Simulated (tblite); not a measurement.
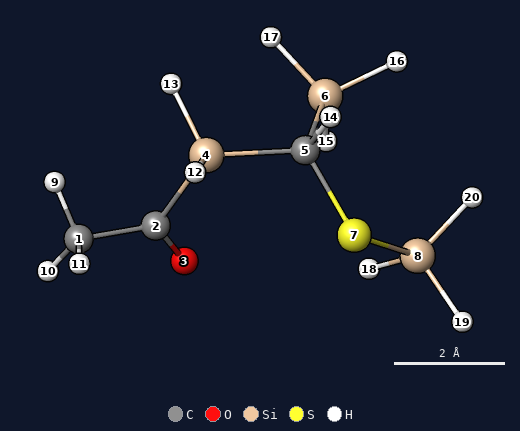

*The input geometry (ball-and-stick view, seen at a tilt; atoms are numbered from 1 in the order of the input).*

Bond lengths as drawn: C–C 1.49 Å, C–H 1.09 to 1.13 Å, C–O 1.21 Å, C–S 1.79 Å, C–Si 1.83 to 1.91 Å, H–Si 1.44 to 1.52 Å and S–Si 2.12 Å.

## C₃H₁₂OSSi₃: geometry relaxation (part 1 of 4)

The run: geometry relaxation of C₃H₁₂OSSi₃. Method and program: GFN2-xTB geometry optimisation, gas phase (tblite 0.8.0).

## The input
```
{"job": {"kind": "relax", "xc": "GFN2-xTB", "basis": "xTB"}, "charge": 0, "multiplicity": 1}
C     -3.348600    -0.946700    -0.379400
C     -1.874800    -0.702400    -0.402900
O     -1.127400    -1.339800    -1.116200
Si    -1.233400     0.568100     0.740700
C      0.587600     0.656300     0.959100
Si     1.371900     1.667800    -0.453500
S      1.452600    -0.900800     1.163000
Si     3.043200    -1.256000    -0.187800
H     -3.798300     0.092000    -0.387900
H     -3.690700    -1.523800    -1.235300
H     -3.611700    -1.416800     0.586300
H     -1.833500     0.230800     2.091200
H     -1.792300     1.876400     0.367700
H      0.811600     1.249600     1.860600
H      1.715900     0.857700    -1.599000
H      2.567600     2.290800     0.141400
H      0.430500     2.745600    -0.760600
H      2.497900    -1.475700    -1.525000
H      3.756000    -2.471200     0.280400
H      4.070600    -0.191400    -0.145800
```

The first line tells a small driver script what to run in tblite; the rest is the geometry in Å.

Run as:
```bash
OMP_NUM_THREADS=1 python <driver script> task.json out
```

## Output
```
step      E/eV     max force
  0    -680.45297    2.764
  1    -680.68426    1.356
  2    -680.74820    1.572
  3    -680.78539    0.556
  4    -680.80799    0.516
  5    -680.83274    0.316
  6    -680.84327    0.254
  7    -680.85760    0.283
  8    -680.87127    0.386
  9    -680.88441    0.322
 10    -680.89421    0.193
 11    -680.90030    0.156
 12    -680.90373    0.124
 13    -680.90698    0.137
 14    -680.91130    0.152
 15    -680.91646    0.210
 16    -680.92118    0.222
 17    -680.92481    0.158
 18    -680.92812    0.213
 19    -680.93221    0.219
 20    -680.93682    0.186
 21    -680.94079    0.183
 22    -680.94401    0.188
 23    -680.94716    0.158
 24    -680.95066    0.147
 25    -680.95433    0.185
 26    -680.95775    0.201
 27    -680.96115    0.195
 28    -680.96508    0.173
 29    -680.96927    0.152
 30    -680.97307    0.147
 31    -680.97644    0.176
 32    -680.97989    0.222
 33    -680.98401    0.201
 34    -680.98852    0.162
 35    -680.99243    0.125
 36    -680.99564    0.166
 37    -680.99887    0.186
 38    -681.00244    0.146
 39    -681.00631    0.152
 40    -681.01037    0.141
 41    -681.01463    0.192
 42    -681.01913    0.221
 43    -681.02324    0.176
 44    -681.02765    0.203
 45    -681.03197    0.150
 46    -681.03667    0.149
 47    -681.03913    0.106
 48    -681.04202    0.117
 49    -681.04390    0.111
 50    -681.04574    0.125
 51    -681.04745    0.155
 52    -681.04924    0.110
 53    -681.05139    0.129
 54    -681.05369    0.138
 55    -681.05582    0.134
 56    -681.05802    0.124
 57    -681.05975    0.095
 58    -681.06106    0.082
 59    -681.06206    0.074
 60    -681.06298    0.083
 61    -681.06383    0.069
 62    -681.06453    0.077
 63    -681.06510    0.067
 64    -681.06565    0.054
 65    -681.06627    0.066
 66    -681.06706    0.105
 67    -681.06805    0.134
 68    -681.06920    0.127
 69    -681.07036    0.094
 70    -681.07137    0.068
 71    -681.07229    0.122
 72    -681.07332    0.126
 73    -681.07475    0.146
 74    -681.07655    0.125
 75    -681.07823    0.094
 76    -681.07953    0.116
 77    -681.08070    0.114
 78    -681.08192    0.108
 79    -681.08360    0.126
 80    -681.08556    0.156
 81    -681.08762    0.119
 82    -681.08945    0.109
 83    -681.09144    0.111
 84    -681.09370    0.136
 85    -681.09647    0.141
 86    -681.09860    0.103
 87    -681.09998    0.082
 88    -681.10087    0.070
 89    -681.10182    0.074
 90    -681.10291    0.080
 91    -681.10415    0.071
 92    -681.10517    0.061
 93    -681.10589    0.067
 94    -681.10657    0.064
 95    -681.10751    0.065
 96    -681.10861    0.074
 97    -681.10943    0.055
 98    -681.10981    0.034
 99    -681.11005    0.032
100    -681.11045    0.054
101    -681.11121    0.086
102    -681.11247    0.105
103    -681.11379    0.092
104    -681.11465    0.051
105    -681.11511    0.045
106    -681.11551    0.063
107    -681.11622    0.078
108    -681.11740    0.115
109    -681.11864    0.084
110    -681.12006    0.094
111    -681.12105    0.079
112    -681.12196    0.129
113    -681.12270    0.063
114    -681.12372    0.074
115    -681.12469    0.046
116    -681.12504    0.050
117    -681.12533    0.056
118    -681.12561    0.053
119    -681.12605    0.048
120    -681.12659    0.065
121    -681.12701    0.046
122    -681.12726    0.031
123    -681.12741    0.028
124    -681.12761    0.042
125    -681.12796    0.056
126    -681.12849    0.068
127    -681.12906    0.073
128    -681.12949    0.062
129    -681.12975    0.054
130    -681.12994    0.037
131    -681.13017    0.042
132    -681.13045    0.044
133    -681.13079    0.040
134    -681.13108    0.045
135    -681.13144    0.091
136    -681.13204    0.078
137    -681.13251    0.068
138    -681.13315    0.067
139    -681.13376    0.042
140    -681.13404    0.105
141    -681.13476    0.096
142    -681.13566    0.055
143    -681.13734    0.087
144    -681.13880    0.099
145    -681.14033    0.184
146    -681.14267    0.169
147    -681.14532    0.194
148    -681.14854    0.213
149    -681.15155    0.132
150    -681.15304    0.158
151    -681.15437    0.131
152    -681.15560    0.070
153    -681.15641    0.081
154    -681.15695    0.056
155    -681.15733    0.037
156    -681.15777    0.051
157    -681.15803    0.066
158    -681.15837    0.065
159    -681.15869    0.044
160    -681.15902    0.034
161    -681.15926    0.037
162    -681.15963    0.037
163    -681.15993    0.034
164    -681.16023    0.033
165    -681.16050    0.034
166    -681.16078    0.035
167    -681.16107    0.035
168    -681.16141    0.055
169    -681.16184    0.057
170    -681.16231    0.053
171    -681.16278    0.050
172    -681.16323    0.060
173    -681.16368    0.050
174    -681.16421    0.050
175    -681.16480    0.056
176    -681.16543    0.057
177    -681.16615    0.053
178    -681.16700    0.063
179    -681.16782    0.060
180    -681.16853    0.062
181    -681.16915    0.061
182    -681.16990    0.050
183    -681.17097    0.064
184    -681.17182    0.060
185    -681.17280    0.071
186    -681.17379    0.091
187    -681.17503    0.124
188    -681.17565    0.129
189    -681.17646    0.138
190    -681.17860    0.071
191    -681.18002    0.065
192    -681.18366    0.108
193    -681.18457    0.144
194    -681.18623    0.122
195    -681.18778    0.083
196    -681.18879    0.082
197    -681.19006    0.066
198    -681.19091    0.045
199    -681.19159    0.053
200    -681.19219    0.053
201    -681.19295    0.058
202    -681.19388    0.064
203    -681.19504    0.072
204    -681.19635    0.083
205    -681.19773    0.088
206    -681.19893    0.081
207    -681.19982    0.066
208    -681.20045    0.063
209    -681.20091    0.035
210    -681.20125    0.036
211    -681.20152    0.052
212    -681.20182    0.061
213    -681.20221    0.060
214    -681.20269    0.050
215    -681.20321    0.055
216    -681.20368    0.053
217    -681.20406    0.045
218    -681.20442    0.044
219    -681.20481    0.048
220    -681.20526    0.047
221    -681.20568    0.044
222    -681.20599    0.033
223    -681.20624    0.038
224    -681.20647    0.038
225    -681.20670    0.033
226    -681.20690    0.033
227    -681.20706    0.030
228    -681.20719    0.024
229    -681.20732    0.020
230    -681.20745    0.024
231    -681.20756    0.027
232    -681.20766    0.022
233    -681.20778    0.022
234    -681.20790    0.020
235    -681.20803    0.022
236    -681.20816    0.029
237    -681.20829    0.024
238    -681.20843    0.022
239    -681.20858    0.018
240    -681.20867    0.022
241    -681.20873    0.013
242    -681.20876    0.013
243    -681.20880    0.010
244    -681.20883    0.010
```

## Trajectory as extended XYZ (Å, eV, eV/Å), 41 of the 245 frames kept, from step=0 to step=244
```
20
Properties=species:S:1:pos:R:3:forces:R:3 step=0 energy=-680.45297
C    -3.3486   -0.9467   -0.3794   -0.5960   1.2730   0.3950
C    -1.8748   -0.7024   -0.4029   -0.1530  -1.6640  -1.2460
O    -1.1274   -1.3398   -1.1162    0.0320  -0.0280  -0.2300
Si   -1.2334    0.5681    0.7407   -1.0900   1.0410   2.3170
C     0.5876    0.6563    0.9591    1.3670   1.3300  -0.4450
Si    1.3719    1.6678   -0.4535    0.2060   0.6670   0.2250
S     1.4526   -0.9008    1.1630    0.0120  -1.2390   0.9120
Si    3.0432   -1.2560   -0.1878    0.8910  -0.2720  -0.3040
H    -3.7983    0.0920   -0.3879    0.1050  -1.2080   0.0020
H    -3.6907   -1.5238   -1.2353   -0.0030  -0.0590   0.2020
H    -3.6117   -1.4168    0.5863    0.0550   0.1790  -0.6320
H    -1.8335    0.2308    2.0912    0.1700   0.1250  -0.5380
H    -1.7923    1.8764    0.3677    0.0520  -0.0150  -0.0400
H     0.8116    1.2496    1.8606   -0.1980  -0.2920  -0.1060
H     1.7159    0.8577   -1.5990   -0.0690  -0.0320  -0.2400
H     2.5676    2.2908    0.1414   -0.0120  -0.0890  -0.1630
H     0.4305    2.7456   -0.7606    0.0160   0.0120  -0.1120
H     2.4979   -1.4757   -1.5250    0.0770   0.0110   0.0560
H     3.7560   -2.4712    0.2804   -0.5000   0.3460   0.0050
H     4.0706   -0.1914   -0.1458   -0.3600  -0.0860  -0.0580
20
Properties=species:S:1:pos:R:3:forces:R:3 step=6 energy=-680.84327
C    -3.3465   -0.9266   -0.3913   -0.1670   0.0260   0.0110
C    -1.8515   -0.7438   -0.4178   -0.2060   0.0250  -0.0680
O    -1.1331   -1.3626   -1.1645    0.0900   0.0420  -0.0270
Si   -1.2509    0.5840    0.8312   -0.0330  -0.1140   0.1150
C     0.6420    0.6936    0.9367    0.1100  -0.0090   0.0270
Si    1.4064    1.7272   -0.4728   -0.0470  -0.0290   0.2070
S     1.4577   -0.9671    1.2189   -0.0270   0.1960  -0.0680
Si    3.0612   -1.2702   -0.1907   -0.0740  -0.0190   0.1080
H    -3.8304    0.0505   -0.3927    0.0490  -0.0860  -0.0620
H    -3.7117   -1.5315   -1.2187    0.0790   0.0030  -0.0180
H    -3.6153   -1.4100    0.5455    0.0350  -0.0470   0.0210
H    -1.8539    0.2279    2.1268    0.0550   0.0560  -0.0860
H    -1.7947    1.8839    0.3691    0.0790  -0.2110   0.1180
H     0.8237    1.2300    1.8739    0.1400  -0.0740  -0.0690
H     1.6989    0.8776   -1.6189   -0.0400   0.1240  -0.0950
H     2.6092    2.3070    0.1216    0.1290   0.0960  -0.1440
H     0.4257    2.7671   -0.7855    0.0750   0.0610  -0.0640
H     2.5091   -1.4752   -1.5224    0.0160  -0.0040   0.0030
H     3.7129   -2.4737    0.3005   -0.1080  -0.0590   0.0920
H     4.0362   -0.1777   -0.1521   -0.1550   0.0220   0.0010
20
Properties=species:S:1:pos:R:3:forces:R:3 step=12 energy=-680.90373
C    -3.3620   -0.9406   -0.4030    0.0390   0.0170   0.0000
C    -1.8678   -0.7466   -0.4267   -0.0030   0.0110   0.1120
O    -1.1400   -1.3382   -1.1860    0.0300   0.0010  -0.1060
Si   -1.2317    0.5345    0.8617    0.0490   0.0390  -0.0140
C     0.6649    0.7019    0.9371    0.0830  -0.0030   0.0390
Si    1.4257    1.7592   -0.4597   -0.0250  -0.0120  -0.0260
S     1.4530   -0.9562    1.2310   -0.0290  -0.0490  -0.0170
Si    3.0374   -1.2881   -0.1702   -0.0510  -0.0020   0.0080
H    -3.8509    0.0318   -0.4178    0.0140  -0.0590   0.0020
H    -3.7075   -1.5493   -1.2346    0.0250  -0.0310  -0.0090
H    -3.6120   -1.4272    0.5383   -0.0440  -0.0030  -0.0340
H    -1.8526    0.2298    2.1524    0.0720  -0.0940   0.0360
H    -1.7718    1.8234    0.4145   -0.0320   0.0870  -0.0030
H     0.8846    1.2134    1.8772   -0.0580   0.0930  -0.0090
H     1.6705    0.9511   -1.6460    0.0190  -0.0200  -0.0670
H     2.6687    2.3490    0.0490   -0.0280   0.0020  -0.0500
H     0.4604    2.8002   -0.8109    0.0090   0.0830   0.0820
H     2.5197   -1.4795   -1.5138   -0.0590  -0.0500  -0.0560
H     3.6452   -2.4989    0.3538   -0.0200  -0.0220   0.0600
H     3.9611   -0.1589   -0.1492    0.0100   0.0130   0.0510
20
Properties=species:S:1:pos:R:3:forces:R:3 step=18 energy=-680.92812
C    -3.3543   -0.9598   -0.4040    0.0490   0.0040   0.0030
C    -1.8614   -0.7482   -0.4182    0.0330   0.1020  -0.0020
O    -1.1412   -1.2984   -1.2168    0.0550  -0.0040  -0.0200
Si   -1.2076    0.5326    0.8717   -0.0560  -0.0190  -0.0560
C     0.6913    0.7126    0.9444   -0.1460   0.1150  -0.1050
Si    1.4225    1.7636   -0.4745    0.0670   0.0940  -0.0900
S     1.4272   -0.9623    1.2312    0.0010   0.0080   0.0510
Si    3.0091   -1.3051   -0.1685   -0.0270  -0.0120   0.0220
H    -3.8492    0.0072   -0.4326   -0.0050   0.0200  -0.0070
H    -3.6758   -1.5695   -1.2450    0.0180  -0.0270  -0.0010
H    -3.6347   -1.4445    0.5278    0.0240  -0.0250   0.0190
H    -1.7930    0.1791    2.1654    0.0440  -0.0560   0.0510
H    -1.7703    1.8230    0.4451   -0.0130   0.0170   0.0270
H     0.8942    1.2538    1.8739    0.0480  -0.0620  -0.0410
H     1.6610    0.9827   -1.6873   -0.0690   0.0080   0.0520
H     2.6796    2.3680   -0.0176    0.0060  -0.0520   0.0070
H     0.4878    2.8558   -0.7669   -0.0130  -0.0500   0.0590
H     2.4965   -1.5105   -1.5196    0.0120  -0.0210   0.0810
H     3.5949   -2.5089    0.4060   -0.0100   0.0300  -0.0400
H     3.9183   -0.1606   -0.1174   -0.0180  -0.0690  -0.0080
20
Properties=species:S:1:pos:R:3:forces:R:3 step=24 energy=-680.95066
C    -3.3313   -0.9763   -0.4102   -0.0190  -0.0350  -0.0250
C    -1.8446   -0.7273   -0.4258    0.0370  -0.0240  -0.1350
O    -1.1197   -1.2441   -1.2456   -0.0040   0.0520   0.0750
Si   -1.2091    0.5376    0.8773    0.0190   0.0780   0.0860
C     0.6829    0.7524    0.9068    0.0570  -0.1220   0.0590
Si    1.4329    1.7962   -0.5070   -0.0500  -0.0740   0.0830
S     1.3860   -0.9371    1.2448   -0.0500   0.0520  -0.0240
Si    2.9583   -1.3252   -0.1429    0.0610  -0.0260  -0.0140
H    -3.8449   -0.0184   -0.4505   -0.0060  -0.0070  -0.0220
H    -3.6288   -1.6001   -1.2510    0.0010   0.0160  -0.0030
H    -3.6245   -1.4642    0.5172    0.1070   0.0160   0.0190
H    -1.7031    0.0985    2.1886    0.0100   0.0280  -0.0690
H    -1.7877    1.8366    0.4948   -0.0620  -0.0420   0.0690
H     0.9151    1.2751    1.8376   -0.0470   0.0930  -0.0180
H     1.6136    1.0103   -1.7191   -0.0510  -0.0090  -0.0600
H     2.7108    2.3616   -0.0751    0.0810  -0.0210   0.0260
H     0.4971    2.9013   -0.6987   -0.0520   0.0610  -0.0510
H     2.4687   -1.5564   -1.4955   -0.0330   0.0040   0.0390
H     3.5466   -2.5192    0.4429   -0.0050  -0.0250  -0.0020
H     3.8763   -0.1908   -0.0915    0.0070  -0.0170  -0.0320
20
Properties=species:S:1:pos:R:3:forces:R:3 step=30 energy=-680.97307
C    -3.2968   -0.9911   -0.4321    0.0590   0.0590  -0.0070
C    -1.8202   -0.6814   -0.4555    0.0130  -0.0240   0.0350
O    -1.0701   -1.1741   -1.2647    0.0300   0.0160  -0.0770
Si   -1.2073    0.5583    0.8891   -0.0070  -0.0480  -0.0470
C     0.6818    0.7746    0.8926    0.0130   0.0920  -0.0010
Si    1.4279    1.8150   -0.5220   -0.0210  -0.0210  -0.0400
S     1.3431   -0.9201    1.2521    0.0520   0.0770   0.0400
Si    2.9278   -1.3566   -0.1141   -0.0600   0.0170   0.0230
H    -3.8467   -0.0530   -0.4801   -0.0090  -0.0350   0.0270
H    -3.5873   -1.6322   -1.2634    0.0520  -0.0040   0.0590
H    -3.5365   -1.4735    0.5149    0.0090   0.0230  -0.0730
H    -1.6183    0.0304    2.1890   -0.0800   0.0020   0.0340
H    -1.8553    1.8411    0.5943   -0.0390   0.0360   0.0480
H     0.9109    1.3451    1.7970    0.0080  -0.0890   0.0850
H     1.5209    1.0472   -1.7596   -0.0170   0.0230   0.0030
H     2.7552    2.3160   -0.1231   -0.1280  -0.0600  -0.0420
H     0.4999    2.9483   -0.6565    0.1060  -0.0420  -0.0180
H     2.4149   -1.6010   -1.4501   -0.0430  -0.0050  -0.0690
H     3.5002   -2.5525    0.4796    0.0070  -0.0340   0.0350
H     3.8507   -0.2299   -0.0906    0.0540   0.0180  -0.0140
20
Properties=species:S:1:pos:R:3:forces:R:3 step=37 energy=-680.99887
C    -3.2276   -0.9993   -0.4612    0.0400  -0.0230   0.0330
C    -1.7667   -0.6270   -0.4967   -0.0660   0.0970   0.0780
O    -1.0036   -1.0638   -1.3258    0.0180   0.0500  -0.0250
Si   -1.2117    0.5758    0.9103   -0.0180  -0.0770  -0.0340
C     0.6705    0.8292    0.9001   -0.0120   0.0240   0.0050
Si    1.3977    1.8105   -0.5578    0.0170   0.0860  -0.0340
S     1.3294   -0.8534    1.2918    0.1020  -0.1500   0.0410
Si    2.8763   -1.3916   -0.0888   -0.0570   0.0510   0.0130
H    -3.8421   -0.1011   -0.5055    0.0950  -0.0280  -0.0290
H    -3.4939   -1.6777   -1.2684    0.0260   0.0250  -0.0420
H    -3.4236   -1.4791    0.4945   -0.0250  -0.0270   0.0280
H    -1.5682   -0.0436    2.1847   -0.0900  -0.0470   0.0510
H    -1.9491    1.8351    0.7557    0.0230   0.0230  -0.0380
H     0.9107    1.3933    1.8045   -0.0060   0.0620  -0.0150
H     1.3914    1.0941   -1.8285   -0.0340  -0.0520   0.0600
H     2.7602    2.2294   -0.2121    0.0160  -0.0380  -0.0210
H     0.5594    3.0120   -0.6268   -0.0060   0.0020  -0.0280
H     2.3267   -1.6536   -1.4105   -0.0100   0.0080   0.0050
H     3.4240   -2.5864    0.5407   -0.0440   0.0400  -0.0090
H     3.8352   -0.2920   -0.1029    0.0300  -0.0250  -0.0380
```

Time and hardware: the GFN2-xTB geometry optimisation behind this (20 atoms in its input) took 5 s of wall time on one thread of Arm Neoverse N1, with a peak memory of 0.18 GiB. The host was shared, so the time is rough.
